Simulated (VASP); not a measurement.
# A VASP study of Ga (rev-vdW-DF2): structure first, properties next

What structure does Ga take at this level, and what are its properties? The steps: full relaxation (rev-vdW-DF2), second relaxation, density, ELF and potential (rev-vdW-DF2), bands along the symmetry lines (rev-vdW-DF2), total and projected DOS (rev-vdW-DF2) and electric field gradients (rev-vdW-DF2). The start is a cell from a database of measured crystal structures.

Calculated with VASP 6.6.1; rev-vdW-DF2; plane waves and PAW (Ga_d).

### 1. The structure

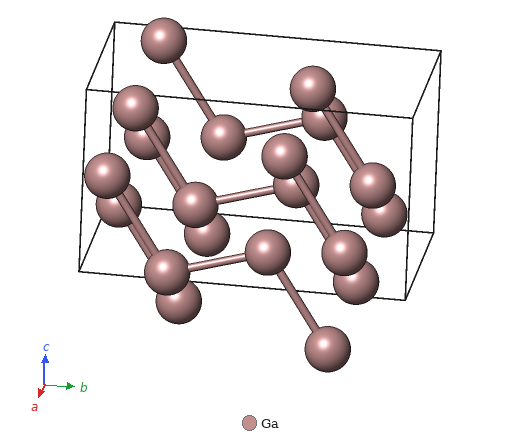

The cell as given, slightly off an axis (gallium pink). 2×1×1 cells are drawn. This picture shows the conventional cell, with its axes. Some periodic images of atoms are drawn too.

As a file:

```cif
data_structure
_symmetry_space_group_name_H-M 'Cmce'
_symmetry_Int_Tables_number 64
_cell_length_a 4.5107
_cell_length_b 7.6448
_cell_length_c 4.5167
_cell_angle_alpha 90.000
_cell_angle_beta 90.000
_cell_angle_gamma 90.000
_cell_volume 155.75
loop_
_atom_site_label
_atom_site_type_symbol
_atom_site_symmetry_multiplicity
_atom_site_Wyckoff_symbol
_atom_site_fract_x
_atom_site_fract_y
_atom_site_fract_z
_atom_site_occupancy
Ga1 Ga 8 f 0.50000 0.65250 0.92150 1
```

### 2. Full relaxation (rev-vdW-DF2)

The start need not lie at this functional's minimum. ISIF = 3 frees volume, shape and positions, and EDIFFG sets the threshold on forces and stress at which the search stops. rev-vdW-DF2 revises the exchange of vdW-DF2 for solids. LUSE_VDW switches on a nonlocal correlation term for dispersion.

INCAR

```
SYSTEM = Ga
PREC = Accurate
ENCUT = 400
EDIFF = 1E-06
NELM = 100
ISMEAR = 1
SIGMA = 0.2
LREAL = .FALSE.
ALGO = Normal
GGA = MK
AGGAC = 0
LUSE_VDW = .TRUE.
PARAM1 = 0.1234
PARAM2 = 0.711357
ZAB_VDW = -1.8867
LASPH = .TRUE.
NBANDS = 32
LORBIT = 11
LWAVE = .FALSE.
LCHARG = .FALSE.
KPAR = 4
IBRION = 2
NSW = 60
ISIF = 3
EDIFFG = -0.01
```

POSCAR

```
Ga
1.0
    2.2553500000     -3.8224000000      0.0000000000
    2.2553500000      3.8224000000      0.0000000000
    0.0000000000      0.0000000000      4.5167000000
Ga
4
Direct
    0.8475000000      0.1525000000      0.9215000000
    0.3475000000      0.6525000000      0.5785000000
    0.1525000000      0.8475000000      0.0785000000
    0.6525000000      0.3475000000      0.4215000000
```

KPOINTS

```
Automatic mesh
0
Gamma
5 5 4
0 0 0
```

Potentials, in the order of the species: Ga_d (PBE family, release 64).

Run with:

```
mpirun -np 4 vasp_std
```

What it wrote:

```text
[banner, memory and clock lines left out]
running    4 mpi-ranks, on    1 nodes
 distrk:  each k-point on    1 cores,    4 groups
 distr:  one band on    1 cores,    1 groups

 POSCAR found type information on POSCAR Ga
 POSCAR found :  1 types and       4 ions
|                                                                             |
|               ----> ADVICE to this user running VASP <----                  |
|                                                                             |
|     You have switched on vdW-DFT.                                           |
|     This routine was written and supplied by Jiri Klimes. We recommend      |
|     that you carefully read and cite the following publications:            |
|       J. Klimes, D.R. Bowler, A. Michelides                                 |
|          J. Phys.: Cond Matt. 22 022201 (2010)                              |
|       J. Klimes, D.R. Bowler, A. Michelides                                 |
|          Phys. Rev. B. 83, 195131 (2011)                                    |
|     and references therein.                                                 |
|                                                                             |

|                                                                             |
|               ----> ADVICE to this user running VASP <----                  |
|                                                                             |
|     You enforced a specific xc type in the INCAR file but a different       |
|     [... a line on the potential file left out ...]
|     I HOPE YOU KNOW WHAT YOU ARE DOING!                                     |
|                                                                             |

 LDA part: xc-table for (Slater+PW92), standard interpolation
 POSCAR, INCAR and KPOINTS ok, starting setup
 FFT: planning ... GRIDC
 FFT: planning ... GRID_SOFT
 FFT: planning ... GRID
 WAVECAR not read
 entering main loop
       N       E                     dE             d eps       ncg     rms          rms(c)
DAV:   1     0.342196417444E+03    0.34220E+03   -0.22499E+04  1792   0.263E+03
DAV:   2     0.378855492781E+02   -0.30431E+03   -0.29811E+03  1824   0.510E+02
DAV:   3     0.120356921708E+01   -0.36682E+02   -0.36395E+02  2008   0.140E+02
DAV:   4     0.255135921740E+00   -0.94843E+00   -0.94673E+00  1824   0.274E+01
DAV:   5     0.233040252959E+00   -0.22096E-01   -0.22093E-01  2176   0.410E+00    0.249E+00
DAV:   6     0.321442471050E+00    0.88402E-01   -0.19951E-01  2088   0.621E+00    0.136E+00
DAV:   7     0.340917510817E+00    0.19475E-01   -0.59744E-02  2480   0.275E+00    0.298E-01
DAV:   8     0.341864530958E+00    0.94702E-03   -0.14448E-02  1864   0.132E+00    0.483E-02
DAV:   9     0.341694213959E+00   -0.17032E-03   -0.11166E-03  2056   0.368E-01    0.267E-02
DAV:  10     0.341688883469E+00   -0.53305E-05   -0.21092E-04  2000   0.167E-01    0.577E-03
DAV:  11     0.341686645381E+00   -0.22381E-05   -0.34496E-05  2000   0.700E-02    0.495E-03
DAV:  12     0.341687178432E+00    0.53305E-06   -0.10854E-05  1976   0.400E-02    0.783E-04
DAV:  13     0.341687123813E+00   -0.54619E-07   -0.94064E-07  1136   0.971E-03
   1 F= 0.34168712E+00 E0= 0.34234857E+00  d E =0.341687E+00
 curvature:   0.00 expect dE= 0.000E+00 dE for cont linesearch  0.000E+00
 trial: gam= 0.00000 g(F)=  0.457E-01 g(S)=  0.131E-01 ort = 0.000E+00 (trialstep = 0.100E+01)
 search vector abs. value=  0.587E-01
 bond charge predicted
       N       E                     dE             d eps       ncg     rms          rms(c)
DAV:   1     0.230289766316E+00   -0.11140E+00   -0.10888E+01  2096   0.247E+01    0.206E+00
DAV:   2     0.285532626080E+00    0.55243E-01   -0.57158E-01  1992   0.922E+00    0.105E+00
DAV:   3     0.313672448232E+00    0.28140E-01   -0.70771E-02  2552   0.249E+00    0.250E-01
DAV:   4     0.314503051886E+00    0.83060E-03   -0.13978E-02  1840   0.101E+00    0.694E-02
DAV:   5     0.314629018110E+00    0.12597E-03   -0.85950E-04  2096   0.240E-01    0.186E-02
DAV:   6     0.314625114559E+00   -0.39036E-05   -0.95211E-05  2024   0.738E-02    0.628E-03
DAV:   7     0.314625080518E+00   -0.34041E-07   -0.77231E-06  2152   0.264E-02
   2 F= 0.31462508E+00 E0= 0.31610444E+00  d E =-.270620E-01
[... from here on, the cycles between the ionic steps are left out ...]
   3 F= 0.31459119E+00 E0= 0.31604464E+00  d E =-.270959E-01
   4 F= 0.31076813E+00 E0= 0.31251312E+00  d E =-.382307E-02
   5 F= 0.30632618E+00 E0= 0.30742835E+00  d E =-.826501E-02
   6 F= 0.30631370E+00 E0= 0.30721129E+00  d E =-.827750E-02
   7 F= 0.30532500E+00 E0= 0.30586283E+00  d E =-.988696E-03
   8 F= 0.30531778E+00 E0= 0.30583928E+00  d E =-.995917E-03
   9 F= 0.30434796E+00 E0= 0.30489457E+00  d E =-.969815E-03
  10 F= 0.30323323E+00 E0= 0.30382569E+00  d E =-.208455E-02
  11 F= 0.30316655E+00 E0= 0.30377563E+00  d E =-.666789E-04
  12 F= 0.30312576E+00 E0= 0.30372991E+00  d E =-.107472E-03
  13 F= 0.30306931E+00 E0= 0.30366644E+00  d E =-.564481E-04
  14 F= 0.30303977E+00 E0= 0.30363422E+00  d E =-.859854E-04
  15 F= 0.30303865E+00 E0= 0.30363397E+00  d E =-.871111E-04
  16 F= 0.30303726E+00 E0= 0.30361802E+00  d E =-.138285E-05
  17 F= 0.30303111E+00 E0= 0.30360842E+00  d E =-.753967E-05
 curvature:  -0.29 expect dE=-0.836E-05 dE for cont linesearch -0.659E-05
 ZBRENT: increasing intervall
 opt :   0.6751  next Energy=     0.303014 (dE=-0.244E-04)
 bond charge predicted
       N       E                     dE             d eps       ncg     rms          rms(c)
DAV:   1     0.302984676227E+00   -0.46315E-04   -0.62645E-04  2152   0.259E-01    0.382E-02
DAV:   2     0.303010591957E+00    0.25916E-04   -0.91630E-05  2112   0.137E-01    0.196E-02
DAV:   3     0.303020875488E+00    0.10284E-04   -0.92712E-06  2192   0.415E-02    0.458E-03
DAV:   4     0.303021327732E+00    0.45224E-06   -0.51210E-06  1680   0.186E-02
  18 F= 0.30302133E+00 E0= 0.30359121E+00  d E =-.173183E-04
 curvature:  -0.74 expect dE=-0.121E-04 dE for cont linesearch -0.761E-05
 trial: gam=-0.21647 g(F)=  0.181E-05 g(S)=  0.145E-04 ort = 0.359E-04 (trialstep = 0.439E+00)
 search vector abs. value=  0.667E-05
 reached required accuracy - stopping structural energy minimisation
```

Run time: 9.2 min. Hardware: 4 MPI ranks of Intel Xeon Platinum 8259CL at 2.50GHz (Skylake/Cascade Lake), shared host; peak memory 1.6 GiB; 36 min of CPU time.

Lines that name or quote the potential files are left out of all logs, and their timing lines are given in words.

Parts of OUTCAR (step 2):

```text
ion  position               nearest neighbor table
   1  0.847  0.153  0.922-   3 2.44   4 2.71   4 2.71   2 2.74   2 2.74   3 2.79   3 2.79
   2  0.347  0.653  0.578-   4 2.44   3 2.71   3 2.71   1 2.74   1 2.74   4 2.79   4 2.79
   3  0.153  0.847  0.078-   1 2.44   2 2.71   2 2.71   4 2.74   4 2.74   1 2.79   1 2.79
   4  0.653  0.347  0.422-   2 2.44   1 2.71   1 2.71   3 2.74   3 2.74   2 2.79   2 2.79

  LATTYP: Found a base centered orthorhombic cell.
 ALAT       =     4.5107000000
 B/A-ratio  =     1.6948145521
 C/A-ratio  =     1.0013301705

 Subroutine GETGRP returns: Found  8 space group operations
 (whereof  4 operations were pure point group operations)

The static configuration has the point symmetry C_2h.
 The point group associated with its full space group is D_2h.

 Found     27 irreducible k-points:

   k-points           NKPTS =     27   k-points in BZ     NKDIM =     27   number of bands    NBANDS=     32

   dimension x,y,z NGX =    30 NGY =   30 NGZ =   30
   dimension x,y,z NGXF=    60 NGYF=   60 NGZF=   60

   ENCUT  =  400.0 eV  29.40 Ry    5.42 a.u.   7.24  7.24  7.37*2*pi/ulx,y,z

   NELECT =      52.0000    total number of electrons

 k-points in reciprocal lattice and weights: Automatic mesh
   0.00000000  0.00000000  0.00000000       0.010
   0.20000000 -0.00000000  0.00000000       0.040
   0.40000000  0.00000000  0.00000000       0.040
   0.20000000  0.20000000  0.00000000       0.020
   0.40000000  0.20000000  0.00000000       0.040
  -0.40000000  0.20000000  0.00000000       0.040
  -0.20000000  0.20000000  0.00000000       0.020
   0.40000000  0.40000000  0.00000000       0.020
  -0.40000000  0.40000000  0.00000000       0.020
[...]
0.40000000  0.40000000  0.50000000       0.020
  -0.40000000  0.40000000  0.50000000       0.020

 average (electrostatic) potential at core
       1 -65.3816       2 -65.3816       3 -65.3816       4 -65.3816

 E-fermi :   4.8206

 k-point     1 :       0.0000    0.0000    0.0000
  band No.  band energies     occupation
    ...
     22       0.6170      2.00000
     23       1.1620      2.00000
     24       2.8396      2.00000
     25       3.0978      2.00000
     26       4.3356      2.00322
     27       5.7007     -0.00000
     28       5.9222     -0.00000
     29       5.9991     -0.00000
     30       9.7774      0.00000
     31      10.2722      0.00000
    ...

 k-point     2 :       0.2000   -0.0000    0.0000
  band No.  band energies     occupation
    ...
     22      -0.2113      2.00000
     23       1.0511      2.00000
     24       1.3702      2.00000
     25       3.5405      2.00000
     26       4.0217      2.00000
     27       5.8785     -0.00000
     28       7.2530     -0.00000
     29       7.9697     -0.00000
     30       8.2768     -0.00000
     31       9.1118      0.00000
    ...

 k-point     3 :       0.4000    0.0000    0.0000
  band No.  band energies     occupation
    ...
     22      -2.6912      2.00000
     23       1.3257      2.00000
     24       1.5371      2.00000
     25       3.3499      2.00000
     26       3.5280      2.00000
     27       5.9755     -0.00000
     28       6.1000     -0.00000
     29       8.3951     -0.00000
     30       9.1748      0.00000
     31       9.9692      0.00000
    ...

Total vdW correction in eV:      9.8333982

  Total        0.0335499      0.0083377      0.0030262      0.0000000     -0.0000000      0.0000000
  in kB        0.6832841      0.1698069      0.0616323      0.0000000     -0.0000000      0.0000000
  external PRESSURE =       0.3049078 kB  Pullay stress =       0.0000000 kB

  energy-cutoff  :      400.00
  volume of cell :       78.67
      direct lattice vectors                 reciprocal lattice vectors
     2.288869700 -3.797880940  0.000000000     0.218448433 -0.131652363 -0.000000000
     2.288869700  3.797880940 -0.000000000     0.218448433  0.131652363  0.000000000
     0.000000000 -0.000000000  4.524890512     0.000000000  0.000000000  0.220999822

 POSITION                                       TOTAL-FORCE (eV/Angst)
 -----------------------------------------------------------------------------------
      2.28887     -2.60456      4.12638         0.000000      0.002993     -0.000652
      2.28887      1.19332      2.66096         0.000000      0.002993      0.000652
      2.28887      2.60456      0.39851         0.000000     -0.002993      0.000652
      2.28887     -1.19332      1.86393         0.000000     -0.002993     -0.000652
 -----------------------------------------------------------------------------------
    total drift:                                0.000000      0.000000      0.000000

  FREE ENERGIE OF THE ION-ELECTRON SYSTEM (eV)
  ---------------------------------------------------
  free  energy   TOTEN  =         0.3030213277 eV

  energy  without entropy=        0.3047309834  energy(sigma->0) =        0.30359121

Total vdW correction in eV:      9.8333950

 reached required accuracy - stopping structural energy minimisation

 total charge
# of ion       s       p       d       tot
------------------------------------------
    1        0.970   0.704   9.957  11.631
    2        0.970   0.704   9.957  11.631
    3        0.970   0.704   9.957  11.631
    4        0.970   0.704   9.957  11.631
--------------------------------------------------
tot          3.880   2.816  39.828  46.524

[... 3 further parts left out ...]
```

CONTCAR:

```
Ga
   1.00000000000000
     2.2888697001442471   -3.7978809399102089    0.0000000000000000
     2.2888697001442471    3.7978809399102089   -0.0000000000000000
     0.0000000000000000   -0.0000000000000000    4.5248905121965262
  Ga
     4
Direct
     0.8428968955862387    0.1571031044137612    0.9119289388165019
     0.3428968955862387    0.6571031044137613    0.5880710611834981
     0.1571031044137612    0.8428968955862387    0.0880710611834979
     0.6571031044137613    0.3428968955862387    0.4119289388165022
```

The k-mesh is coarse for a metal. The PAW data sets were made with PBE, which is usual practice but a small mismatch for other functionals. The run keeps the 8 symmetry operations of its start, so it cannot find a distortion of lower symmetry.

Step by step:

| step | energy less that of the first step (eV) | largest force (eV/Å) | pressure (GPa) | volume (Å³) |
| --- | --- | --- | --- | --- |
| 1 | 0.0000 | 0.4864 | 0.61 | 77.88 |
| 2 | -0.0271 | 0.0537 | -0.06 | 78.71 |
| 3 | -0.0271 | 0.0658 | -0.07 | 78.68 |
| 4 | -0.0309 | 0.0559 | 0.00 | 78.65 |
| 5 | -0.0354 | 0.0556 | 0.17 | 78.55 |
| 6 | -0.0354 | 0.0562 | 0.18 | 78.54 |
| 7 | -0.0364 | 0.0543 | -0.11 | 78.90 |
| 8 | -0.0364 | 0.0552 | -0.10 | 78.92 |
| 9 | -0.0373 | 0.0405 | -0.08 | 78.82 |
| 10 | -0.0385 | 0.0106 | 0.00 | 78.54 |
| 11 | -0.0385 | 0.0059 | 0.14 | 78.49 |
| 12 | -0.0386 | 0.0081 | 0.20 | 78.51 |
| 13 | -0.0386 | 0.0059 | 0.12 | 78.60 |
| 14 | -0.0386 | 0.0053 | 0.08 | 78.62 |
| 15 | -0.0386 | 0.0060 | 0.08 | 78.62 |
| 16 | -0.0387 | 0.0037 | -0.04 | 78.65 |
| 17 | -0.0387 | 0.0035 | 0.04 | 78.65 |
| 18 | -0.0387 | 0.0031 | 0.03 | 78.67 |

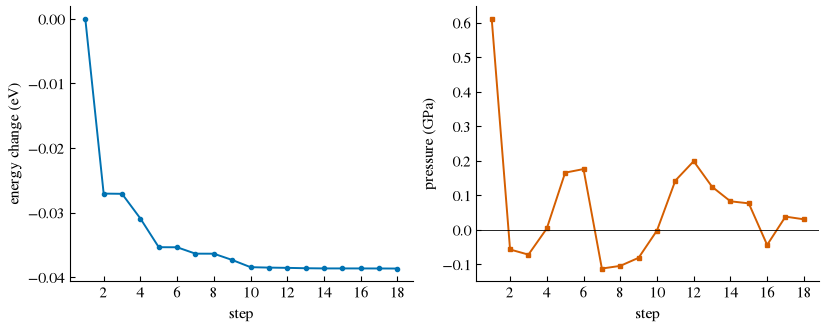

Energy and pressure along the relaxation.

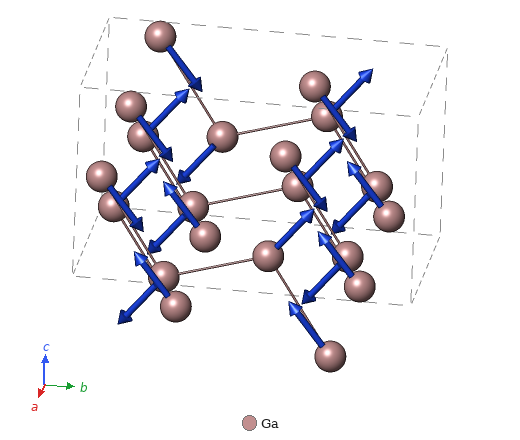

Displacements in the relaxation, exaggerated, measured against the changing cell; the longest in the cell stands for 0.06 Å. 2×1×1 conventional cells are drawn. Some periodic images of atoms are drawn too.

| conventional cell, symmetrised | before | after | change |
| --- | --- | --- | --- |
| a (Å) | 4.511 | 4.578 | +1.5 % |
| b (Å) | 7.645 | 7.596 | -0.6 % |
| c (Å) | 4.517 | 4.525 | +0.2 % |
| volume (Å³/atom) | 19.47 | 19.67 | +1.0 % |

The atoms that moved most (Å, as changes of fractional coordinates times the final cell):

| atom | dx | dy | dz | length |
| --- | --- | --- | --- | --- |
| Ga3 | 0.000 | -0.035 | 0.043 | 0.056 |
| Ga1 | 0.000 | 0.035 | -0.043 | 0.056 |
| Ga4 | 0.000 | -0.035 | -0.043 | 0.056 |
| Ga2 | 0.000 | 0.035 | 0.043 | 0.056 |

Final coordinates:

```cif
data_structure
_symmetry_space_group_name_H-M 'P 1'
_symmetry_Int_Tables_number 1
_cell_length_a 4.4343
_cell_length_b 4.4343
_cell_length_c 4.5249
_cell_angle_alpha 90.000
_cell_angle_beta 90.000
_cell_angle_gamma 117.848
_cell_volume 78.67
loop_
_atom_site_label
_atom_site_type_symbol
_atom_site_fract_x
_atom_site_fract_y
_atom_site_fract_z
_atom_site_occupancy
Ga1 Ga 0.84290 0.15710 0.91193 1
Ga2 Ga 0.34290 0.65710 0.58807 1
Ga3 Ga 0.15710 0.84290 0.08807 1
Ga4 Ga 0.65710 0.34290 0.41193 1
```

This step gave:

```yaml
electrons: 52
bands: 32
irreducible_k_points: 27
symmetry_operations: 8
free_energy_toten: 0.3030 eV
energy_at_zero_smearing: 0.3036 eV
fermi_energy: 4.821 eV
pressure: 0.03049 GPa
metallic: yes
scf_cycles_over_all_ionic_steps: 106
```

It ends with a largest force of 0.003 eV/Å and a pressure of 0.03 GPa. The volume lies +1.0 % from that of the database's start.

[end of part 1 of 4]

[Lines on the potential files, build, host, timing and source positions are cut from VASP's logs without a mark.]

[Logs are printed without paths, hosts, clocks, repeated set-up lines and the standing remarks that a program may print on its own settings, such as how far it seeks lower states.]

[Hosts, paths, dates, database ids (printed as entryN), source tags and the programs' standing remarks are cut or masked in the printed files.]

[A measured line is paired with the nearest computed mode of its activity, which favours agreement.]

[In band tables of VASP the shares of atoms and orbitals are scaled to a sum of 1 inside the atoms' spheres.]
